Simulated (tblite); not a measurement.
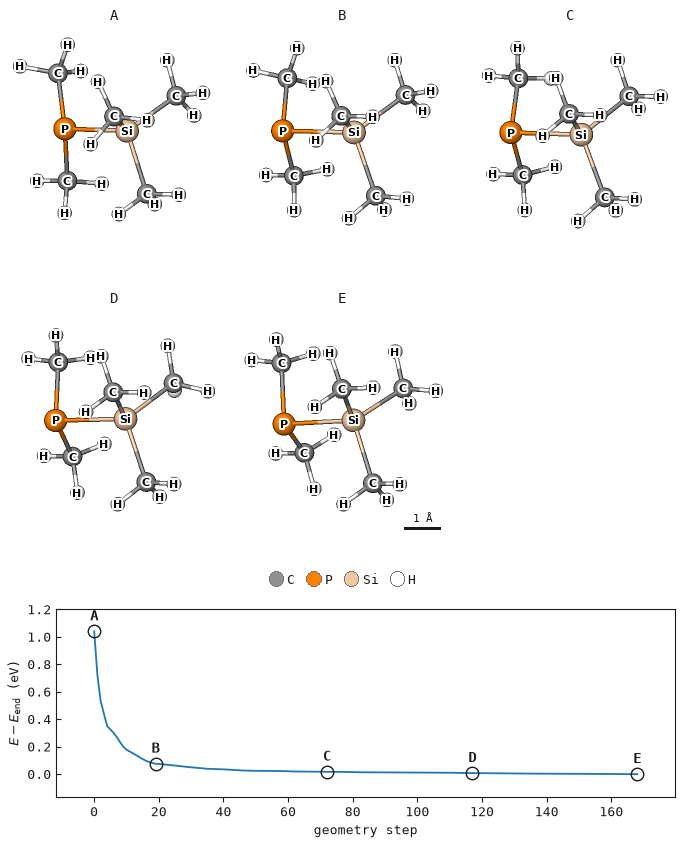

Frames of a relaxation of C5H15PSi, marked on the history of the run. The picture is a ball-and-stick view, seen from a free direction.

The calculation used GFN2-xTB geometry optimisation, gas phase (tblite). 

Question: What happens along the run?

Answer: The energy falls by 1.040 eV in 168 geometry steps. An H atom moves most after the best rigid fit: 0.94 Å. By element the largest moves are H 0.94 Å, C 0.51 Å, P 0.47 Å, Si 0.19 Å. Near-neighbour distances that change, for instance: C–Si 1.835 → 1.920 Å, P–Si 2.197 → 2.270 Å, C–Si 1.867 → 1.909 Å, C–H 1.129 → 1.089 Å. Among the angles between lasting bonds that change: C–P–C 113.8° → 98.0°, C–P–Si 113.5° → 99.2°, C–P–Si 107.4° → 99.0°. Groups turn about C–Si by about 25°. From step 0 to 19: H atoms move most (0.42 Å), energy −0.964 eV. From step 19 to 72: an H atom moves most (0.46 Å), energy −0.059 eV. From step 72 to 117: an H atom moves most (0.45 Å), energy −0.010 eV. From step 117 to 168: an H atom moves most (0.41 Å), energy −0.008 eV.

```csv
step,"E − E(0), eV"
0,0.0000
1,-0.3194
2,-0.5069
3,-0.5995
4,-0.6888
5,-0.7142
6,-0.7394
7,-0.7693
8,-0.8067
9,-0.8400
10,-0.8616
18,-0.9594
27,-0.9833
35,-1.0008
43,-1.0103
52,-1.0160
60,-1.0191
68,-1.0223
77,-1.0241
85,-1.0267
93,-1.0278
101,-1.0287
110,-1.0299
118,-1.0326
126,-1.0348
135,-1.0361
143,-1.0375
151,-1.0380
160,-1.0391
168,-1.0400
```
